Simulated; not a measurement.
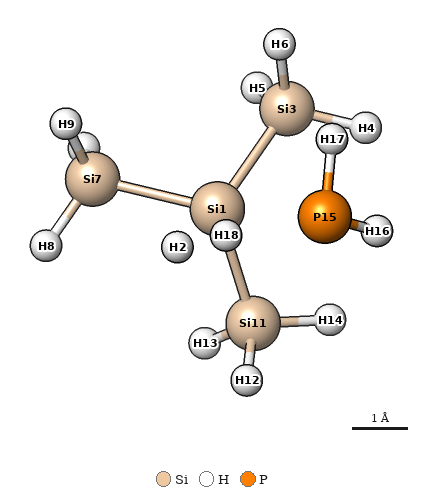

*The input geometry (ball-and-stick view, seen at a tilt; atoms are numbered from 1 in the order of the input).*

Bond lengths as drawn: H–P 1.42 Å, H–Si 1.49 to 1.50 Å and Si–Si 2.36 to 2.39 Å.

Run report: Si4PH13, molecular dynamics (part 1 of 3)

The run: molecular dynamics of Si4PH13. Method and program: RKS B3LYP/6-31G*.

It belongs to a series of runs on one base structure; here: dynamics from the highest image of the converged band. Figures and captions count atoms from 1; the log counts them from 0 in places.

### Input
```yaml
crystal:
  periodic: [false, false, false]
  atoms:
    - { symbol: Si, position_ang: [0.00735, -0.308937, -0.183712] }
    - { symbol: H, position_ang: [-0.9285, -0.243907, 1.308005] }
    - { symbol: Si, position_ang: [2.203276, -0.200573, -1.11808] }
    - { symbol: H, position_ang: [2.748084, -1.555774, -1.392652] }
    - { symbol: H, position_ang: [2.143612, 0.573768, -2.395554] }
    - { symbol: H, position_ang: [3.112469, 0.518868, -0.186301] }
    - { symbol: Si, position_ang: [-0.89043, 1.891148, -0.429746] }
    - { symbol: H, position_ang: [-2.368619, 1.860304, -0.247572] }
    - { symbol: H, position_ang: [-0.313924, 2.792554, 0.607867] }
    - { symbol: H, position_ang: [-0.575218, 2.46143, -1.771674] }
    - { symbol: Si, position_ang: [-1.348208, -1.982069, -1.149064] }
    - { symbol: H, position_ang: [-2.220858, -2.57912, -0.104781] }
    - { symbol: H, position_ang: [-2.199683, -1.380508, -2.211359] }
    - { symbol: H, position_ang: [-0.49742, -3.037345, -1.757893] }
    - { symbol: P, position_ang: [1.115501, -2.161604, 1.815899] }
    - { symbol: H, position_ang: [1.417064, -2.996669, 0.704295] }
    - { symbol: H, position_ang: [2.340645, -1.437027, 1.771158] }
    - { symbol: H, position_ang: [-0.228442, -0.859543, 1.488665] }
basis:
  gaussian: { orbitals: "6-31G*" }
hamiltonian:
  xc: b3lyp
md:
  timestep: 0.5
  n_steps: 200
  ensemble: nve
  temperature: 100.0
  initial_velocities: maxwell_boltzmann
  seed: 9688
```

Hardware: 4 threads of Arm Neoverse V1, 24 GiB of memory available, shared host.

Command:
```bash
dft run input.yaml --threads 4 --pin off --max-ram 5120MiB --backend cpu --events-out ev --progress --plain --runs-dir out
```

### The program's output
```
Engine: dft, aarch64-unknown-linux-gnu
Functional definition: B3LYP
  parameter a0 = 0.2
  parameter ax = 0.72
  parameter ac = 0.81
  exchange = (1 - a0 - ax)*slater_x + ax*b88_x + a0*exact_x
  correlation = (1 - ac)*vwn_rpa_c + ac*lyp_c
1308 factors; integrals over basis functions are off by at most 7.8e-4 eV
mean field evaluation 1: about -41006.2996 eV, gradient 1.7e1 eV
mean field evaluation 2: about -41005.7464 eV, gradient 2.1e1 eV
mean field evaluation 4: about -41007.4975 eV, gradient 1.3e0 eV
mean field evaluation 8: about -41007.5225 eV, gradient 2.6e-2 eV
mean field evaluation 16: about -41007.5225 eV, gradient 3.7e-5 eV
mean field -41007.52247609 eV, -1506.9986550991 hartree, gradient 3.7e-5 eV, S^2 0.000000; 0 other end points of the search recorded, 0 dependent functions left out
the calculation of the forces begins
reference -41007.52283603 eV, -1506.9986683270 hartree; 42, 42 occupied and 79, 79 virtual orbitals, 1308 factors
md step     0: t =     0.00 fs  T =   100.0 K  F+E_penalty+E_count = -41007.52247609 eV  E_kin = 0.206816 eV  conserved = -41007.31566009 eV  (26 SCF iters)
these checks for a lower state are left out or cut short: starts, cluster_reference, orbital_swaps, neighbouring_geometries, increment
1308 factors; integrals over basis functions are off by at most 7.8e-4 eV
mean field -41007.51873605 eV, -1506.9985176554 hartree, gradient 9.5e-6 eV, S^2 0.000000; 0 other end points of the search recorded, 0 dependent functions left out
the calculation of the forces begins
reference -41007.51909567 eV, -1506.9985308713 hartree; 42, 42 occupied and 79, 79 virtual orbitals, 1308 factors
md step     1: t =     0.50 fs  T =    98.2 K  F+E_penalty+E_count = -41007.51873605 eV  E_kin = 0.203101 eV  conserved = -41007.31563484 eV  (25 SCF iters)
[... from here on the SCF iterations and repeated set-up lines of each step are left out, up to the last step ...]
md step     2: t =     1.00 fs  T =    93.1 K  F+E_penalty+E_count = -41007.50798889 eV  E_kin = 0.192466 eV  conserved = -41007.31552254 eV  (26 SCF iters)
md step     3: t =     1.50 fs  T =    85.5 K  F+E_penalty+E_count = -41007.49208805 eV  E_kin = 0.176751 eV  conserved = -41007.31533694 eV  (26 SCF iters)
md step     4: t =     2.00 fs  T =    76.8 K  F+E_penalty+E_count = -41007.47401064 eV  E_kin = 0.158898 eV  conserved = -41007.31511227 eV  (26 SCF iters)
md step     5: t =     2.50 fs  T =    68.9 K  F+E_penalty+E_count = -41007.45732875 eV  E_kin = 0.142435 eV  conserved = -41007.31489338 eV  (26 SCF iters)
md step     6: t =     3.00 fs  T =    63.2 K  F+E_penalty+E_count = -41007.44550449 eV  E_kin = 0.130778 eV  conserved = -41007.31472651 eV  (25 SCF iters)
md step     7: t =     3.50 fs  T =    61.2 K  F+E_penalty+E_count = -41007.44117940 eV  E_kin = 0.126536 eV  conserved = -41007.31464302 eV  (25 SCF iters)
md step     8: t =     4.00 fs  T =    63.4 K  F+E_penalty+E_count = -41007.44568327 eV  E_kin = 0.131033 eV  conserved = -41007.31465041 eV  (25 SCF iters)
md step     9: t =     4.50 fs  T =    69.7 K  F+E_penalty+E_count = -41007.45892366 eV  E_kin = 0.144196 eV  conserved = -41007.31472769 eV  (25 SCF iters)
md step    10: t =     5.00 fs  T =    79.7 K  F+E_penalty+E_count = -41007.47971206 eV  E_kin = 0.164880 eV  conserved = -41007.31483187 eV  (25 SCF iters)
md step    11: t =     5.50 fs  T =    92.6 K  F+E_penalty+E_count = -41007.50643512 eV  E_kin = 0.191525 eV  conserved = -41007.31491005 eV  (25 SCF iters)
md step    12: t =     6.00 fs  T =   107.8 K  F+E_penalty+E_count = -41007.53788303 eV  E_kin = 0.222969 eV  conserved = -41007.31491414 eV  (30 SCF iters)
md step    13: t =     6.50 fs  T =   125.3 K  F+E_penalty+E_count = -41007.57401718 eV  E_kin = 0.259204 eV  conserved = -41007.31481273 eV  (30 SCF iters)
md step    14: t =     7.00 fs  T =   146.0 K  F+E_penalty+E_count = -41007.61649629 eV  E_kin = 0.301897 eV  conserved = -41007.31459966 eV  (30 SCF iters)
md step    15: t =     7.50 fs  T =   171.4 K  F+E_penalty+E_count = -41007.66883304 eV  E_kin = 0.354535 eV  conserved = -41007.31429760 eV  (30 SCF iters)
md step    16: t =     8.00 fs  T =   204.1 K  F+E_penalty+E_count = -41007.73609893 eV  E_kin = 0.422132 eV  conserved = -41007.31396709 eV  (29 SCF iters)
md step    17: t =     8.50 fs  T =   246.8 K  F+E_penalty+E_count = -41007.82407051 eV  E_kin = 0.510356 eV  conserved = -41007.31371480 eV  (29 SCF iters)
md step    18: t =     9.00 fs  T =   301.7 K  F+E_penalty+E_count = -41007.93768215 eV  E_kin = 0.623975 eV  conserved = -41007.31370722 eV  (28 SCF iters)
md step    19: t =     9.50 fs  T =   369.6 K  F+E_penalty+E_count = -41008.07860501 eV  E_kin = 0.764424 eV  conserved = -41007.31418093 eV  (26 SCF iters)
md step    20: t =    10.00 fs  T =   447.9 K  F+E_penalty+E_count = -41008.24184521 eV  E_kin = 0.926414 eV  conserved = -41007.31543076 eV  (27 SCF iters)
md step    21: t =    10.50 fs  T =   528.9 K  F+E_penalty+E_count = -41008.41163680 eV  E_kin = 1.093904 eV  conserved = -41007.31773270 eV  (27 SCF iters)
md step    22: t =    11.00 fs  T =   598.0 K  F+E_penalty+E_count = -41008.55795738 eV  E_kin = 1.236838 eV  conserved = -41007.32111923 eV  (27 SCF iters)
md step    23: t =    11.50 fs  T =   634.5 K  F+E_penalty+E_count = -41008.63719855 eV  E_kin = 1.312253 eV  conserved = -41007.32494581 eV  (27 SCF iters)
md step    24: t =    12.00 fs  T =   617.0 K  F+E_penalty+E_count = -41008.60342948 eV  E_kin = 1.276084 eV  conserved = -41007.32734517 eV  (27 SCF iters)
md step    25: t =    12.50 fs  T =   537.5 K  F+E_penalty+E_count = -41008.43703846 eV  E_kin = 1.111613 eV  conserved = -41007.32542583 eV  (27 SCF iters)
md step    26: t =    13.00 fs  T =   419.3 K  F+E_penalty+E_count = -41008.18493800 eV  E_kin = 0.867178 eV  conserved = -41007.31775982 eV  (28 SCF iters)
md step    27: t =    13.50 fs  T =   321.6 K  F+E_penalty+E_count = -41007.97369861 eV  E_kin = 0.665099 eV  conserved = -41007.30859921 eV  (28 SCF iters)
md step    28: t =    14.00 fs  T =   307.4 K  F+E_penalty+E_count = -41007.94205561 eV  E_kin = 0.635735 eV  conserved = -41007.30632086 eV  (28 SCF iters)
md step    29: t =    14.50 fs  T =   392.1 K  F+E_penalty+E_count = -41008.12397494 eV  E_kin = 0.810850 eV  conserved = -41007.31312474 eV  (28 SCF iters)
md step    30: t =    15.00 fs  T =   530.3 K  F+E_penalty+E_count = -41008.41877794 eV  E_kin = 1.096834 eV  conserved = -41007.32194378 eV  (27 SCF iters)
md step    31: t =    15.50 fs  T =   658.2 K  F+E_penalty+E_count = -41008.68750887 eV  E_kin = 1.361241 eV  conserved = -41007.32626822 eV  (27 SCF iters)
md step    32: t =    16.00 fs  T =   736.7 K  F+E_penalty+E_count = -41008.84935510 eV  E_kin = 1.523636 eV  conserved = -41007.32571951 eV  (27 SCF iters)
md step    33: t =    16.50 fs  T =   760.5 K  F+E_penalty+E_count = -41008.89583269 eV  E_kin = 1.572924 eV  conserved = -41007.32290890 eV  (27 SCF iters)
md step    34: t =    17.00 fs  T =   743.3 K  F+E_penalty+E_count = -41008.85721280 eV  E_kin = 1.537257 eV  conserved = -41007.31995569 eV  (27 SCF iters)
md step    35: t =    17.50 fs  T =   702.7 K  F+E_penalty+E_count = -41008.77102426 eV  E_kin = 1.453308 eV  conserved = -41007.31771593 eV  (27 SCF iters)
md step    36: t =    18.00 fs  T =   653.3 K  F+E_penalty+E_count = -41008.66745496 eV  E_kin = 1.351183 eV  conserved = -41007.31627205 eV  (27 SCF iters)
md step    37: t =    18.50 fs  T =   604.9 K  F+E_penalty+E_count = -41008.56655196 eV  E_kin = 1.251119 eV  conserved = -41007.31543294 eV  (27 SCF iters)
md step    38: t =    19.00 fs  T =   563.4 K  F+E_penalty+E_count = -41008.48014206 eV  E_kin = 1.165159 eV  conserved = -41007.31498306 eV  (28 SCF iters)
md step    39: t =    19.50 fs  T =   531.8 K  F+E_penalty+E_count = -41008.41458927 eV  E_kin = 1.099833 eV  conserved = -41007.31475629 eV  (26 SCF iters)
md step    40: t =    20.00 fs  T =   511.8 K  F+E_penalty+E_count = -41008.37306736 eV  E_kin = 1.058427 eV  conserved = -41007.31464061 eV  (28 SCF iters)
md step    41: t =    20.50 fs  T =   504.1 K  F+E_penalty+E_count = -41008.35716483 eV  E_kin = 1.042602 eV  conserved = -41007.31456311 eV  (28 SCF iters)
md step    42: t =    21.00 fs  T =   509.4 K  F+E_penalty+E_count = -41008.36793868 eV  E_kin = 1.053455 eV  conserved = -41007.31448374 eV  (28 SCF iters)
md step    43: t =    21.50 fs  T =   528.0 K  F+E_penalty+E_count = -41008.40648380 eV  E_kin = 1.092087 eV  conserved = -41007.31439683 eV  (28 SCF iters)
md step    44: t =    22.00 fs  T =   560.7 K  F+E_penalty+E_count = -41008.47400359 eV  E_kin = 1.159668 eV  conserved = -41007.31433513 eV  (28 SCF iters)
md step    45: t =    22.50 fs  T =   607.8 K  F+E_penalty+E_count = -41008.57132711 eV  E_kin = 1.256954 eV  conserved = -41007.31437300 eV  (28 SCF iters)
md step    46: t =    23.00 fs  T =   668.8 K  F+E_penalty+E_count = -41008.69782339 eV  E_kin = 1.383194 eV  conserved = -41007.31462929 eV  (27 SCF iters)
md step    47: t =    23.50 fs  T =   741.9 K  F+E_penalty+E_count = -41008.84969965 eV  E_kin = 1.534440 eV  conserved = -41007.31525974 eV  (27 SCF iters)
md step    48: t =    24.00 fs  T =   822.7 K  F+E_penalty+E_count = -41009.01782475 eV  E_kin = 1.701397 eV  conserved = -41007.31642789 eV  (27 SCF iters)
md step    49: t =    24.50 fs  T =   902.9 K  F+E_penalty+E_count = -41009.18559407 eV  E_kin = 1.867373 eV  conserved = -41007.31822061 eV  (27 SCF iters)
md step    50: t =    25.00 fs  T =   970.7 K  F+E_penalty+E_count = -41009.32813921 eV  E_kin = 2.007654 eV  conserved = -41007.32048539 eV  (27 SCF iters)
md step    51: t =    25.50 fs  T =  1011.9 K  F+E_penalty+E_count = -41009.41532851 eV  E_kin = 2.092737 eV  conserved = -41007.32259150 eV  (27 SCF iters)
md step    52: t =    26.00 fs  T =  1014.8 K  F+E_penalty+E_count = -41009.42193754 eV  E_kin = 2.098695 eV  conserved = -41007.32324303 eV  (27 SCF iters)
md step    53: t =    26.50 fs  T =   979.4 K  F+E_penalty+E_count = -41009.34659009 eV  E_kin = 2.025615 eV  conserved = -41007.32097512 eV  (27 SCF iters)
md step    54: t =    27.00 fs  T =   926.0 K  F+E_penalty+E_count = -41009.23100739 eV  E_kin = 1.915194 eV  conserved = -41007.31581374 eV  (27 SCF iters)
md step    55: t =    27.50 fs  T =   892.0 K  F+E_penalty+E_count = -41009.15577717 eV  E_kin = 1.844878 eV  conserved = -41007.31089893 eV  (27 SCF iters)
md step    56: t =    28.00 fs  T =   910.4 K  F+E_penalty+E_count = -41009.19352492 eV  E_kin = 1.882955 eV  conserved = -41007.31056997 eV  (27 SCF iters)
md step    57: t =    28.50 fs  T =   983.4 K  F+E_penalty+E_count = -41009.34912805 eV  E_kin = 2.033778 eV  conserved = -41007.31535047 eV  (27 SCF iters)
md step    58: t =    29.00 fs  T =  1079.0 K  F+E_penalty+E_count = -41009.55280307 eV  E_kin = 2.231621 eV  conserved = -41007.32118162 eV  (27 SCF iters)
md step    59: t =    29.50 fs  T =  1156.3 K  F+E_penalty+E_count = -41009.71571237 eV  E_kin = 2.391489 eV  conserved = -41007.32422369 eV  (25 SCF iters)
md step    60: t =    30.00 fs  T =  1190.4 K  F+E_penalty+E_count = -41009.78574490 eV  E_kin = 2.461901 eV  conserved = -41007.32384347 eV  (27 SCF iters)
md step    61: t =    30.50 fs  T =  1179.3 K  F+E_penalty+E_count = -41009.76044609 eV  E_kin = 2.438986 eV  conserved = -41007.32145979 eV  (27 SCF iters)
md step    62: t =    31.00 fs  T =  1136.4 K  F+E_penalty+E_count = -41009.66892762 eV  E_kin = 2.350254 eV  conserved = -41007.31867323 eV  (27 SCF iters)
md step    63: t =    31.50 fs  T =  1079.4 K  F+E_penalty+E_count = -41009.54876505 eV  E_kin = 2.232284 eV  conserved = -41007.31648088 eV  (27 SCF iters)
md step    64: t =    32.00 fs  T =  1022.8 K  F+E_penalty+E_count = -41009.43057878 eV  E_kin = 2.115329 eV  conserved = -41007.31525012 eV  (27 SCF iters)
md step    65: t =    32.50 fs  T =   975.2 K  F+E_penalty+E_count = -41009.33180160 eV  E_kin = 2.016912 eV  conserved = -41007.31488970 eV  (27 SCF iters)
md step    66: t =    33.00 fs  T =   939.1 K  F+E_penalty+E_count = -41009.25738398 eV  E_kin = 1.942312 eV  conserved = -41007.31507190 eV  (28 SCF iters)
md step    67: t =    33.50 fs  T =   913.3 K  F+E_penalty+E_count = -41009.20429478 eV  E_kin = 1.888865 eV  conserved = -41007.31542951 eV  (28 SCF iters)
md step    68: t =    34.00 fs  T =   895.0 K  F+E_penalty+E_count = -41009.16679995 eV  E_kin = 1.851100 eV  conserved = -41007.31569972 eV  (28 SCF iters)
md step    69: t =    34.50 fs  T =   882.2 K  F+E_penalty+E_count = -41009.14035751 eV  E_kin = 1.824584 eV  conserved = -41007.31577324 eV  (28 SCF iters)
md step    70: t =    35.00 fs  T =   874.1 K  F+E_penalty+E_count = -41009.12337230 eV  E_kin = 1.807718 eV  conserved = -41007.31565447 eV  (28 SCF iters)
md step    71: t =    35.50 fs  T =   871.2 K  F+E_penalty+E_count = -41009.11722952 eV  E_kin = 1.801824 eV  conserved = -41007.31540566 eV  (28 SCF iters)
md step    72: t =    36.00 fs  T =   875.3 K  F+E_penalty+E_count = -41009.12540377 eV  E_kin = 1.810300 eV  conserved = -41007.31510420 eV  (28 SCF iters)
md step    73: t =    36.50 fs  T =   888.4 K  F+E_penalty+E_count = -41009.15228209 eV  E_kin = 1.837454 eV  conserved = -41007.31482796 eV  (27 SCF iters)
md step    74: t =    37.00 fs  T =   912.6 K  F+E_penalty+E_count = -41009.20198047 eV  E_kin = 1.887331 eV  conserved = -41007.31464986 eV  (27 SCF iters)
md step    75: t =    37.50 fs  T =   948.9 K  F+E_penalty+E_count = -41009.27720140 eV  E_kin = 1.962550 eV  conserved = -41007.31465106 eV  (27 SCF iters)
md step    76: t =    38.00 fs  T =   997.5 K  F+E_penalty+E_count = -41009.37800587 eV  E_kin = 2.063076 eV  conserved = -41007.31492963 eV  (27 SCF iters)
md step    77: t =    38.50 fs  T =  1056.4 K  F+E_penalty+E_count = -41009.50037950 eV  E_kin = 2.184772 eV  conserved = -41007.31560752 eV  (27 SCF iters)
md step    78: t =    39.00 fs  T =  1120.7 K  F+E_penalty+E_count = -41009.63456138 eV  E_kin = 2.317748 eV  conserved = -41007.31681301 eV  (25 SCF iters)
md step    79: t =    39.50 fs  T =  1182.1 K  F+E_penalty+E_count = -41009.76346512 eV  E_kin = 2.444850 eV  conserved = -41007.31861538 eV  (27 SCF iters)
md step    80: t =    40.00 fs  T =  1228.8 K  F+E_penalty+E_count = -41009.86226303 eV  E_kin = 2.541397 eV  conserved = -41007.32086631 eV  (27 SCF iters)
md step    81: t =    40.50 fs  T =  1246.8 K  F+E_penalty+E_count = -41009.90151318 eV  E_kin = 2.578563 eV  conserved = -41007.32295011 eV  (27 SCF iters)
md step    82: t =    41.00 fs  T =  1225.1 K  F+E_penalty+E_count = -41009.85734951 eV  E_kin = 2.533775 eV  conserved = -41007.32357410 eV  (27 SCF iters)
md step    83: t =    41.50 fs  T =  1165.0 K  F+E_penalty+E_count = -41009.73065782 eV  E_kin = 2.409454 eV  conserved = -41007.32120408 eV  (27 SCF iters)
md step    84: t =    42.00 fs  T =  1088.7 K  F+E_penalty+E_count = -41009.56733201 eV  E_kin = 2.251585 eV  conserved = -41007.31574748 eV  (27 SCF iters)
md step    85: t =    42.50 fs  T =  1037.0 K  F+E_penalty+E_count = -41009.45514542 eV  E_kin = 2.144778 eV  conserved = -41007.31036759 eV  (27 SCF iters)
md step    86: t =    43.00 fs  T =  1047.2 K  F+E_penalty+E_count = -41009.47546934 eV  E_kin = 2.165781 eV  conserved = -41007.30968788 eV  (27 SCF iters)
md step    87: t =    43.50 fs  T =  1123.7 K  F+E_penalty+E_count = -41009.63849706 eV  E_kin = 2.323970 eV  conserved = -41007.31452748 eV  (27 SCF iters)
md step    88: t =    44.00 fs  T =  1233.6 K  F+E_penalty+E_count = -41009.87212059 eV  E_kin = 2.551337 eV  conserved = -41007.32078383 eV  (27 SCF iters)
md step    89: t =    44.50 fs  T =  1331.8 K  F+E_penalty+E_count = -41010.07879972 eV  E_kin = 2.754450 eV  conserved = -41007.32434942 eV  (27 SCF iters)
```

Time and hardware: the B3LYP/6-31G* dynamics run behind this (18 atoms in its input) needed 11 min of wall time on 4 threads of Arm Neoverse V1. The machine was shared, and the program was a development build.
